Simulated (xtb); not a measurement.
**C3H6NSi− (SMILES C#CCN[SiH2-]) at GFN2-xTB**

Aim: the vertical singlet–triplet gap of C3H6NSi− at GFN2-xTB, from 2 runs. 

The calculation is run with xtb 6.7.1.

5 further runs of the same task are left out: 2 for a known fault of the program, 2 that didn't finish, 1 set aside as unsound or not needed.

### 1 The structure to begin with

C3H6NSi−: 11 atoms, total charge -1, spin state singlet. As SMILES, `C#CCN[SiH2-]`. Geometry: relaxed at GFN2-xTB. This is one conformer, not always the lowest.

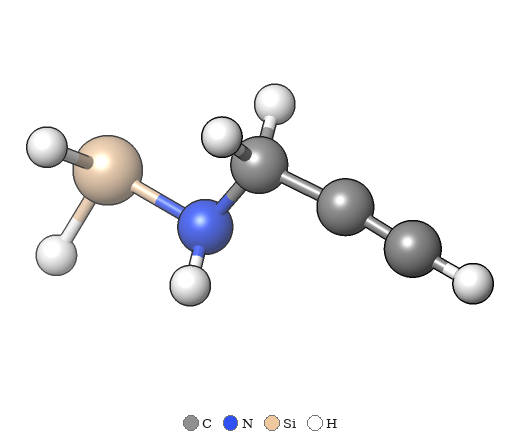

The structure, seen from a chosen angle (carbon grey, nitrogen blue, silicon light orange, hydrogen white).

### 2 Energy and forces at GFN2-xTB

File start.xyz:

```xyz
11
C3H6NSi
C     -1.63780     1.77869     1.46406
C     -1.04203     0.80642     1.08895
C     -0.25480    -0.28971     0.54832
N      0.13314    -0.06506    -0.80061
Si     0.90608    -1.50090    -1.52418
H     -2.18077     2.61114     1.80529
H      0.60198    -0.46149     1.24946
H     -0.84724    -1.21711     0.55163
H      0.66718     0.80161    -0.86792
H      1.44245    -0.86178    -2.77769
H      2.21180    -1.60181    -0.73730
```

The run is started by

```console
$ xtb start.xyz --gfn2 --grad --json -c -1 -P 1 | tee xtb.out
```

Standard output:

```text
* xtb version 6.7.1
[...]
          :  # basis functions                  32          :
[...]
          :  # electrons                        28          :
[...]
          :  Hamiltonian                  GFN2-xTB          :
[...]
          :  net charge                         -1          :
          :  unpaired electrons                  0          :
[...]
   *** convergence criteria satisfied after 13 iterations ***
[...]
         ::                     SUMMARY                     ::
         :::::::::::::::::::::::::::::::::::::::::::::::::::::
         :: total energy             -14.177315451546 Eh    ::
         :: gradient norm              0.000578212535 Eh/a0 ::
         :: HOMO-LUMO gap              1.491637103048 eV    ::
         ::.................................................::
         :: SCC energy               -14.414989207541 Eh    ::
         :: -> isotropic ES            0.131432963292 Eh    ::
         :: -> anisotropic ES         -0.003376681524 Eh    ::
         :: -> anisotropic XC          0.003303703209 Eh    ::
         :: -> dispersion             -0.009248037353 Eh    ::
         :: repulsion energy           0.237673755995 Eh    ::
         :: add. restraining           0.000000000000 Eh    ::
         :: total charge              -1.000000000000 e     ::
         :::::::::::::::::::::::::::::::::::::::::::::::::::::
[...]
        14        2.0000           -0.0691967              -1.8829 (HOMO)
        15                         -0.0143801              -0.3913 (LUMO)
[...]
     #   Z          covCN         q      C6AA      α(0)
     1   6          1.909    -0.147    35.277     9.592
     2   6          1.967    -0.043    32.232     9.168
     3   6          3.826     0.085    19.149     6.227
     4   7          2.593    -0.435    31.386     8.320
     5  14          2.709     0.093   194.097    30.597
     6   1          0.928     0.023     2.684     2.562
     7   1          0.920    -0.043     3.923     3.098
     8   1          0.923     0.000     3.056     2.734
     9   1          0.860     0.049     2.343     2.398
    10   1          0.904    -0.287    20.519     7.087
    11   1          0.893    -0.294    21.678     7.286
[...]
     #   Z sym  total        # sym  WBO       # sym  WBO       # sym  WBO
 ---------------------------------------------------------------------------
     1   6      3.969 --     2      2.863     6      0.975
     2   6      3.966 --     1      2.863     3      1.034
     3   6      3.993 --     4      1.071     2      1.034     8      0.957
                             7      0.938
     4   7      2.973 --     3      1.071     9      0.987     5      0.780
     5  14      2.483 --    10      0.860    11      0.856     4      0.780
     6   1      0.999 --     1      0.975
     7   1      0.998 --     3      0.938
     8   1      1.000 --     3      0.957
     9   1      0.998 --     4      0.987
    10   1      0.916 --     5      0.860
    11   1      0.913 --     5      0.856
 ---------------------------------------------------------------------------
[...]
molecular dipole:
                 x           y           z       tot (Debye)
 q only:       -1.548       0.769       1.800
   full:       -0.936       2.090       2.345       8.330
molecular quadrupole (traceless):
[...]
          | TOTAL ENERGY              -14.177315451546 Eh   |
          | GRADIENT NORM               0.000578212535 Eh/α |
          | HOMO-LUMO GAP               1.491637103048 eV   |
           -------------------------------------------------
[...]
```

Standard error:

```text
normal termination of xtb
```

Run time: 0.026 s. Hardware: 1 thread of Arm Neoverse V1, shared host.

### 3 The triplet, same level

File in.coord:

```
$coord angs
    -1.6378000     1.7786900     1.4640600  C
    -1.0420300     0.8064200     1.0889500  C
    -0.2548000    -0.2897100     0.5483200  C
     0.1331400    -0.0650600    -0.8006100  N
     0.9060800    -1.5009000    -1.5241800  Si
    -2.1807700     2.6111400     1.8052900  H
     0.6019800    -0.4614900     1.2494600  H
    -0.8472400    -1.2171100     0.5516300  H
     0.6671800     0.8016100    -0.8679200  H
     1.4424500    -0.8617800    -2.7776900  H
     2.2118000    -1.6018100    -0.7373000  H
$end
```

The run is started by

```console
$ xtb --chrg -1 -u 2 --grad --json --parallel 1 -- in.coord > xtb.out
```

Standard output:

```text
* xtb version 6.7.1
[...]
          :  # basis functions                  32          :
[...]
          :  # electrons                        28          :
[...]
          :  Hamiltonian                  GFN2-xTB          :
[...]
          :  net charge                         -1          :
          :  unpaired electrons                  2          :
[...]
   *** convergence criteria satisfied after 16 iterations ***
[...]
         ::                     SUMMARY                     ::
         :::::::::::::::::::::::::::::::::::::::::::::::::::::
         :: total energy             -14.067140445618 Eh    ::
         :: gradient norm              0.102039720836 Eh/a0 ::
         :: HOMO-LUMO gap              0.454982123660 eV    ::
         ::.................................................::
         :: SCC energy               -14.304814201614 Eh    ::
         :: -> isotropic ES            0.127037434954 Eh    ::
         :: -> anisotropic ES          0.003411297361 Eh    ::
         :: -> anisotropic XC          0.009868286932 Eh    ::
         :: -> dispersion             -0.008723176434 Eh    ::
         :: repulsion energy           0.237673755995 Eh    ::
         :: add. restraining           0.000000000000 Eh    ::
         :: total charge              -1.000000000000 e     ::
         :::::::::::::::::::::::::::::::::::::::::::::::::::::
[...]
        15        0.9998            0.0291766               0.7939 (HOMO)
        16        0.0002            0.0458969               1.2489 (LUMO)
[...]
     #   Z          covCN         q      C6AA      α(0)
     1   6          1.909    -0.206    37.125     9.840
     2   6          1.967    -0.120    34.419     9.474
     3   6          3.826     0.084    19.164     6.229
     4   7          2.593    -0.406    30.550     8.209
     5  14          2.709     0.173   190.079    30.279
     6   1          0.928    -0.026     3.544     2.944
     7   1          0.920    -0.067     4.535     3.331
     8   1          0.923    -0.038     3.811     3.053
     9   1          0.860     0.054     2.289     2.370
    10   1          0.904    -0.240    14.401     5.937
    11   1          0.893    -0.209    11.522     5.312
[...]
     #   Z sym  total        # sym  WBO       # sym  WBO       # sym  WBO
 ---------------------------------------------------------------------------
     1   6      3.899 --     2      2.647     6      0.977     5      0.177
     2   6      3.936 --     1      2.647     3      1.049     5      0.181
     3   6      3.993 --     2      1.049     4      1.028     8      0.958
                             7      0.943
     4   7      3.071 --     3      1.028     9      0.972     5      0.897
     5  14      2.926 --     4      0.897    10      0.844    11      0.843
                             2      0.181     1      0.177
     6   1      0.999 --     1      0.977
     7   1      0.996 --     3      0.943
     8   1      0.998 --     3      0.958
     9   1      0.997 --     4      0.972
    10   1      0.938 --     5      0.844
    11   1      0.945 --     5      0.843
[...]
molecular dipole:
                 x           y           z       tot (Debye)
 q only:       -0.341      -0.239       0.563
   full:       -0.177       0.723       1.270       3.741
molecular quadrupole (traceless):
[...]
          | TOTAL ENERGY              -14.067140445618 Eh   |
          | GRADIENT NORM               0.102039720836 Eh/α |
          | HOMO-LUMO GAP               0.454982123660 eV   |
           -------------------------------------------------
[...]
```

Standard error:

```text
normal termination of xtb
```

Wall time 0.026 s (1 thread of Arm Neoverse V1, shared host).

### 4 What came out

At GFN2-xTB:

```
                                        quantity          value
                           singlet: total energy   -14.17732 Eh
                            singlet: HOMO energy       -1.88 eV
                            singlet: LUMO energy       -0.39 eV
                          singlet: HOMO–LUMO gap        1.49 eV
                      singlet: dispersion energy  -24.28 kJ/mol
               singlet: largest force on an atom     0.016 eV/Å
         singlet: mean polarisability (D4 model)     89.1 bohr³
                           triplet: total energy   -14.06714 Eh
            triplet: HOMO energy (partly filled)        0.79 eV
                            triplet: LUMO energy        1.25 eV
                      triplet: dispersion energy  -22.90 kJ/mol
               triplet: largest force on an atom     3.367 eV/Å
         triplet: mean polarisability (D4 model)     87.0 bohr³
vertical energy of the triplet above the singlet       2.998 eV
```

**Reading.** The method runs without spin polarisation, so open shells lack the exchange term that lowers high spin: such gaps come out too high and can have the wrong sign. At this shape the triplet lies 3.00 eV (69 kcal/mol) above the singlet. The HOMO (triplet) lies at positive energy, 0.79 eV: the electron is unbound at this level or held by a compact basis; values depend on the basis.
